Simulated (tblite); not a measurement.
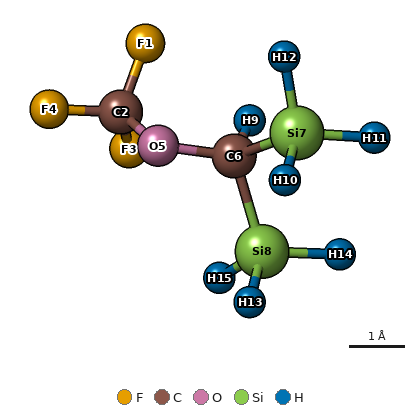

Fig. 1: The starting structure (ball-and-stick view, seen at a tilt; atoms are numbered from 1 in the order of the input).

Geometry relaxation, with input and output: C2H7F3OSi2 (part 1 of 2)

The run: geometry relaxation of C2H7F3OSi2, SMILES FC(F)(F)OC([SiH3])[SiH3]. Method and program: GFN2-xTB geometry optimisation, gas phase (tblite 0.8.0).

It belongs to a series of runs on one base structure; here: H on C replaced by OCF3.

**The program's output**
```
step      E/eV     max force
  0    -804.71989    3.101
  1    -805.00861    1.152
  2    -805.07123    1.165
  3    -805.09492    0.627
  4    -805.13373    0.395
  5    -805.15261    0.482
  6    -805.17399    0.479
  7    -805.18787    0.275
  8    -805.19799    0.236
  9    -805.20470    0.259
 10    -805.21063    0.267
 11    -805.21656    0.239
 12    -805.22391    0.275
 13    -805.23209    0.242
 14    -805.23955    0.219
 15    -805.24555    0.201
 16    -805.25143    0.212
 17    -805.25779    0.246
 18    -805.26308    0.180
 19    -805.26665    0.167
 20    -805.26944    0.149
 21    -805.27286    0.174
 22    -805.27767    0.197
 23    -805.28237    0.170
 24    -805.28500    0.099
 25    -805.28639    0.119
 26    -805.28784    0.129
 27    -805.28931    0.104
 28    -805.29030    0.058
 29    -805.29065    0.034
 30    -805.29078    0.028
 31    -805.29092    0.041
 32    -805.29114    0.043
 33    -805.29142    0.041
 34    -805.29173    0.041
 35    -805.29198    0.037
 36    -805.29217    0.038
 37    -805.29229    0.026
 38    -805.29237    0.023
 39    -805.29244    0.026
 40    -805.29252    0.029
 41    -805.29265    0.029
 42    -805.29284    0.033
 43    -805.29310    0.043
 44    -805.29343    0.058
 45    -805.29381    0.064
 46    -805.29415    0.050
 47    -805.29439    0.035
 48    -805.29458    0.034
 49    -805.29476    0.036
 50    -805.29496    0.034
 51    -805.29514    0.033
 52    -805.29530    0.031
 53    -805.29544    0.028
 54    -805.29555    0.023
 55    -805.29564    0.019
 56    -805.29570    0.017
 57    -805.29574    0.018
 58    -805.29580    0.021
 59    -805.29589    0.026
 60    -805.29599    0.029
 61    -805.29607    0.023
 62    -805.29612    0.015
 63    -805.29615    0.015
 64    -805.29620    0.021
 65    -805.29627    0.028
 66    -805.29637    0.031
 67    -805.29650    0.035
 68    -805.29663    0.036
 69    -805.29674    0.026
 70    -805.29680    0.015
 71    -805.29684    0.017
 72    -805.29690    0.022
 73    -805.29699    0.024
 74    -805.29708    0.016
 75    -805.29713    0.031
 76    -805.29718    0.020
 77    -805.29722    0.017
 78    -805.29728    0.016
 79    -805.29730    0.011
 80    -805.29732    0.008
```

**Trajectory as extended XYZ (Å, eV, eV/Å), 15 of the 81 frames kept, from step=0 to step=80**
```
15
Properties=species:S:1:pos:R:3:forces:R:3 step=0 energy=-804.71989
F     2.3975   -1.4600   -0.2033    0.1460   0.8640  -0.5010
C     2.2497   -0.1351   -0.4574   -1.7110   1.1660   2.3090
F     1.9826    0.0419   -1.7481    0.3120  -0.2970   0.2480
F     3.4087    0.4916   -0.1610   -1.0300  -0.6690  -0.3210
O     1.2172    0.3921    0.3641    2.0700  -0.9900  -1.6710
C    -0.0802   -0.1587    0.0204   -0.3290  -0.6090  -0.2460
Si   -1.1365   -0.6259    1.5165   -0.1220  -0.6140   1.5860
Si   -1.2284    0.9882   -0.9359   -0.3790   1.1620  -1.1890
H     0.0582   -1.0819   -0.5588    0.0920   0.1430   0.0640
H    -1.4700    0.5522    2.3633    0.1340  -0.3120  -0.3750
H    -2.3947   -1.3076    1.0965    0.4530   0.2920  -0.0430
H    -0.3876   -1.5967    2.3643   -0.1690   0.2890  -0.2550
H    -1.5759    2.2092   -0.1577    0.1610  -0.4570  -0.1510
H    -2.4796    0.2786   -1.3340    0.4770   0.1140   0.2620
H    -0.5655    1.4200   -2.1909   -0.1050  -0.0820   0.2820
15
Properties=species:S:1:pos:R:3:forces:R:3 step=6 energy=-805.17399
F     2.4053   -1.4319   -0.2391   -0.2450  -0.0070   0.1820
C     2.1641   -0.1094   -0.4025   -0.1170   0.0590   0.0910
F     1.9942    0.0141   -1.7375   -0.1870   0.1230  -0.0170
F     3.3273    0.4835   -0.1348   -0.2170   0.1830   0.1820
O     1.1858    0.3799    0.3288    0.3010  -0.2460  -0.2800
C    -0.1512   -0.1827    0.0121    0.1630  -0.0270  -0.0810
Si   -1.1089   -0.6671    1.6065    0.1580  -0.0050  -0.0690
Si   -1.2135    1.0482   -1.0144    0.1300  -0.0580  -0.0070
H     0.0501   -1.0858   -0.5696   -0.2170  -0.0280  -0.0110
H    -1.4544    0.5446    2.3404    0.0910   0.0270   0.0750
H    -2.3343   -1.2718    1.0898   -0.0550  -0.0920   0.0140
H    -0.3542   -1.6262    2.3989    0.0890  -0.0170   0.0710
H    -1.5556    2.1808   -0.1589    0.0930   0.0610  -0.0210
H    -2.4257    0.2867   -1.3037   -0.0560  -0.0230  -0.0920
H    -0.5334    1.4449   -2.2382    0.0680   0.0480  -0.0360
15
Properties=species:S:1:pos:R:3:forces:R:3 step=11 energy=-805.21656
F     2.3627   -1.4301   -0.2182    0.0630   0.0180  -0.0620
C     2.1390   -0.1097   -0.4027   -0.1170   0.1040   0.1140
F     1.9673    0.0271   -1.7374    0.0690  -0.0280   0.0460
F     3.2681    0.5205   -0.0910    0.1060  -0.0650  -0.0860
O     1.1650    0.3654    0.3175   -0.1730   0.0360   0.0670
C    -0.1566   -0.1942   -0.0023   -0.2290  -0.0660  -0.0150
Si   -1.0761   -0.6796    1.6153   -0.0370   0.0030  -0.0750
Si   -1.1899    1.0521   -1.0388   -0.0080  -0.0680   0.0430
H    -0.0012   -1.1062   -0.5855    0.0240   0.0260   0.0070
H    -1.4172    0.5382    2.3484    0.1120  -0.0280   0.0420
H    -2.3120   -1.2802    1.1011    0.0240  -0.0720   0.0870
H    -0.3204   -1.6342    2.4233    0.0450   0.0600  -0.0410
H    -1.5181    2.1825   -0.1722    0.0900   0.0490  -0.0460
H    -2.4099    0.2924   -1.3201   -0.0060   0.0400  -0.1150
H    -0.5051    1.4639   -2.2595    0.0340  -0.0090   0.0310
15
Properties=species:S:1:pos:R:3:forces:R:3 step=17 energy=-805.25779
F     2.3261   -1.4064   -0.2003    0.0050  -0.0630   0.0390
C     2.0812   -0.0862   -0.3710    0.1300  -0.1280  -0.1650
F     1.9442    0.0491   -1.7099   -0.0510   0.0260  -0.0750
F     3.2152    0.5397   -0.0595   -0.1070   0.0490   0.1150
O     1.0811    0.3597    0.3234    0.0340   0.1140   0.1110
C    -0.2259   -0.2310   -0.0279    0.1110   0.0580   0.0460
Si   -1.0658   -0.7025    1.6200   -0.0720  -0.0550   0.1390
Si   -1.1843    1.0479   -1.0694   -0.1080   0.1190  -0.1110
H    -0.0481   -1.1343   -0.6105    0.0680  -0.0520  -0.0330
H    -1.3053    0.5211    2.3849   -0.0180  -0.0270  -0.0500
H    -2.3014   -1.3498    1.1708   -0.0290  -0.0070   0.1250
H    -0.2442   -1.6095    2.4198    0.0410  -0.0160  -0.0890
H    -1.4182    2.2131   -0.2144   -0.0230  -0.0550  -0.0200
H    -2.4114    0.3261   -1.4196   -0.0080   0.1150  -0.0420
H    -0.4479    1.4709   -2.2581    0.0270  -0.0780   0.0090
15
Properties=species:S:1:pos:R:3:forces:R:3 step=23 energy=-805.28237
F     2.3063   -1.4026   -0.1931   -0.0230   0.0800   0.0140
C     2.0491   -0.0835   -0.3627   -0.0440   0.0690   0.1120
F     1.9250    0.0585   -1.7032    0.0260   0.0160   0.0970
F     3.1561    0.5651   -0.0090    0.0850  -0.0350  -0.0740
O     1.0423    0.3632    0.3327   -0.0030  -0.1050  -0.1340
C    -0.2577   -0.2360   -0.0317   -0.0460  -0.0380  -0.0610
Si   -1.0618   -0.7296    1.6367    0.0810   0.0170  -0.0620
Si   -1.1857    1.0563   -1.1053    0.0910  -0.0570   0.0350
H    -0.0492   -1.1368   -0.6155   -0.0560   0.0230   0.0180
H    -1.2504    0.5011    2.3919   -0.0710   0.0610   0.0410
H    -2.3140   -1.4009    1.2928   -0.0320   0.0060   0.0310
H    -0.1665   -1.6134    2.3737    0.0550  -0.0790  -0.0120
H    -1.3756    2.2199   -0.2478   -0.0680   0.0480   0.0300
H    -2.4320    0.4115   -1.5142   -0.0300   0.0250   0.0120
H    -0.3902    1.4352   -2.2673    0.0350  -0.0310  -0.0470
15
Properties=species:S:1:pos:R:3:forces:R:3 step=29 energy=-805.29065
F     2.2973   -1.3942   -0.1807    0.0140  -0.0030   0.0110
C     2.0428   -0.0764   -0.3522   -0.0020  -0.0060  -0.0130
F     1.9275    0.0680   -1.6919    0.0170  -0.0090  -0.0190
F     3.1543    0.5686   -0.0032   -0.0120  -0.0070   0.0250
O     1.0265    0.3619    0.3292   -0.0050   0.0070  -0.0050
C    -0.2725   -0.2440   -0.0413   -0.0070   0.0070   0.0140
Si   -1.0483   -0.7354    1.6413   -0.0090  -0.0010   0.0020
Si   -1.1766    1.0599   -1.1163   -0.0120  -0.0030   0.0030
H    -0.0664   -1.1455   -0.6225   -0.0120   0.0130  -0.0030
H    -1.2549    0.4983    2.3957    0.0070  -0.0200   0.0080
H    -2.3159   -1.4070    1.3477    0.0190   0.0110  -0.0050
H    -0.1313   -1.6323    2.3442    0.0020   0.0170  -0.0290
H    -1.3836    2.2234   -0.2573    0.0000   0.0090  -0.0150
H    -2.4397    0.4539   -1.5359   -0.0050  -0.0100   0.0140
H    -0.3637    1.4089   -2.2785    0.0060  -0.0070   0.0120
15
Properties=species:S:1:pos:R:3:forces:R:3 step=34 energy=-805.29173
F     2.2979   -1.3926   -0.1727   -0.0240  -0.0160  -0.0190
C     2.0391   -0.0767   -0.3516    0.0100  -0.0040   0.0230
F     1.9352    0.0664   -1.6929    0.0200  -0.0250   0.0260
F     3.1465    0.5687    0.0099    0.0010   0.0240  -0.0060
O     1.0185    0.3629    0.3226    0.0060   0.0120   0.0000
C    -0.2813   -0.2432   -0.0421    0.0070   0.0140  -0.0270
Si   -1.0466   -0.7363    1.6422    0.0150   0.0090  -0.0050
Si   -1.1801    1.0606   -1.1188   -0.0080   0.0200  -0.0070
H    -0.0786   -1.1429   -0.6264    0.0000  -0.0070  -0.0020
H    -1.2478    0.4909    2.4049    0.0000   0.0150   0.0200
H    -2.3119   -1.4093    1.3580   -0.0310  -0.0140  -0.0150
H    -0.1164   -1.6299    2.3257    0.0260  -0.0220   0.0100
H    -1.3810    2.2312   -0.2684   -0.0060   0.0060  -0.0070
H    -2.4449    0.4588   -1.5383   -0.0060  -0.0060   0.0070
H    -0.3531    1.3995   -2.2742   -0.0110  -0.0070   0.0020
15
Properties=species:S:1:pos:R:3:forces:R:3 step=40 energy=-805.29252
F     2.2948   -1.3958   -0.1689   -0.0020   0.0110   0.0270
C     2.0422   -0.0786   -0.3490   -0.0070   0.0010   0.0040
F     1.9481    0.0577   -1.6914   -0.0070   0.0070   0.0040
F     3.1471    0.5700    0.0155    0.0060  -0.0220   0.0010
O     1.0193    0.3666    0.3184   -0.0020  -0.0080  -0.0200
C    -0.2819   -0.2382   -0.0444   -0.0050   0.0000   0.0010
Si   -1.0448   -0.7352    1.6412    0.0140  -0.0010  -0.0060
Si   -1.1859    1.0642   -1.1190    0.0120  -0.0060   0.0050
H    -0.0834   -1.1395   -0.6289    0.0100   0.0180   0.0040
H    -1.2477    0.4872    2.4137    0.0070  -0.0070   0.0000
H    -2.3120   -1.4072    1.3532    0.0010  -0.0010  -0.0030
H    -0.1081   -1.6316    2.3156   -0.0010  -0.0050   0.0030
H    -1.3873    2.2390   -0.2749   -0.0060   0.0050  -0.0040
H    -2.4503    0.4554   -1.5299   -0.0040   0.0040   0.0000
H    -0.3543    1.3938   -2.2731   -0.0160   0.0040  -0.0150
15
Properties=species:S:1:pos:R:3:forces:R:3 step=46 energy=-805.29415
F     2.2710   -1.3999   -0.1257    0.0030  -0.0080  -0.0150
C     2.0427   -0.0832   -0.3359    0.0090   0.0040   0.0080
F     1.9739    0.0359   -1.6818   -0.0240  -0.0260   0.0100
F     3.1526    0.5525    0.0350    0.0080   0.0030   0.0190
O     1.0156    0.3879    0.3059    0.0040   0.0490   0.0110
C    -0.2845   -0.2226   -0.0500    0.0140   0.0130  -0.0010
Si   -1.0298   -0.7437    1.6361   -0.0130   0.0020   0.0030
Si   -1.1979    1.0740   -1.1243   -0.0230  -0.0040  -0.0140
H    -0.0799   -1.1182   -0.6399   -0.0130  -0.0050  -0.0190
H    -1.2251    0.4627    2.4345    0.0040   0.0130  -0.0090
H    -2.3030   -1.4053    1.3447    0.0290  -0.0050   0.0100
H    -0.0840   -1.6432    2.2951   -0.0160  -0.0120  -0.0190
H    -1.4048    2.2640   -0.3020    0.0210  -0.0200   0.0030
H    -2.4667    0.4603   -1.5162   -0.0010  -0.0020   0.0010
H    -0.3845    1.3868   -2.2973   -0.0040   0.0000   0.0100
```

The GFN2-xTB geometry optimisation behind this (15 atoms in its input) took 0.95 s of wall time on one thread of Arm Neoverse N1, with a peak memory of 0.18 GiB. The host was shared, so the time is rough.
